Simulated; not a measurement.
# Transmission over the surface Brillouin zone: Au(100) / 2 x (2 Ag(100), 2 Au(100)) / Au(100)

Electrons pass Au(100) / 2 x (2 Ag(100), 2 Au(100)) / Au(100) along the stacking direction (PBE). Each point is one wave vector in the plane, which is kept on the way through; one spin is counted, at 0.01 eV from the Fermi level. The mesh has 26 × 26 points. All parts share one lattice in the plane, so those that would have another are stretched or squeezed there. The atoms stand where they were built, without relaxation. Spin–orbit coupling is left out.

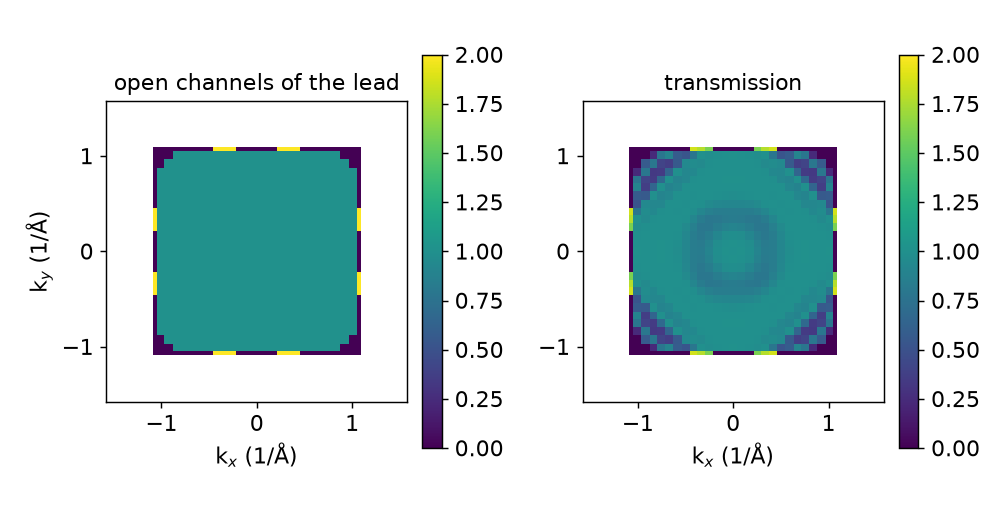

Averaged over the zone the lead offers 0.94 channels a cell and 0.83 passes, 89 %. Over 8 % of the zone the lead has no channel at this energy, so nothing can pass there.

Values given without a source come from calculations.

Cost of the run (SCF and transmission, PBE, Ag2Au5, 14 atoms, k-mesh 13×13×1, cutoff 420 eV): 2.1 min of wall time on 4 threads of Intel Xeon Platinum 8488C (Sapphire Rapids), shared host.
